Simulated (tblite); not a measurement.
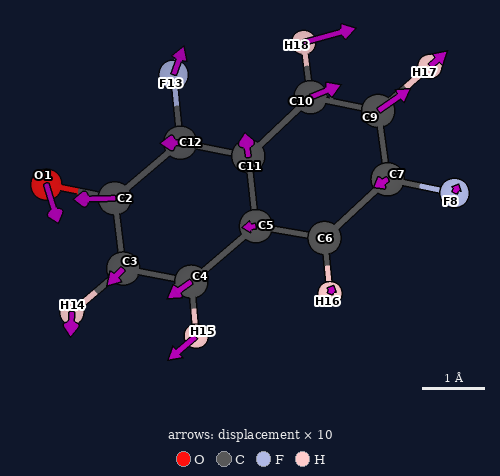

This is a relaxation of C$_{10}$H$_{5}$F$_{2}$O (charge −1). The starting structure is drawn; purple arrows show the displacements, magnified 10 times. The two geometries are superimposed by the best rigid fit.

Style: ball-and-stick. Shown at a tilt.

All numbers below come from tblite, GFN2-xTB geometry optimisation, gas phase. 

Q: What did the optimiser do to the structure, and how much energy did it gain?

A: The largest move after the best rigid fit is that of H18, 0.096 Å. By element the largest moves are H 0.096 Å, O 0.087 Å, C 0.086 Å, F 0.053 Å. Some distances before and after: O1–C2 1.391 → 1.249 Å, C2–C3 1.389 → 1.451 Å, C5–C11 1.384 → 1.432 Å, C12–F13 1.350 → 1.383 Å. Bond angles that change, for instance: F8–C7–C9 123.6° → 118.3°, C10–C11–C12 117.8° → 123.0°, C11–C12–F13 121.6° → 116.8°. After 21 geometry steps the energy has fallen by 0.807 eV. Cost: 0.24 s on 1 thread of Intel(R) Xeon(R) Processor @ 2.70GHz (shared host).
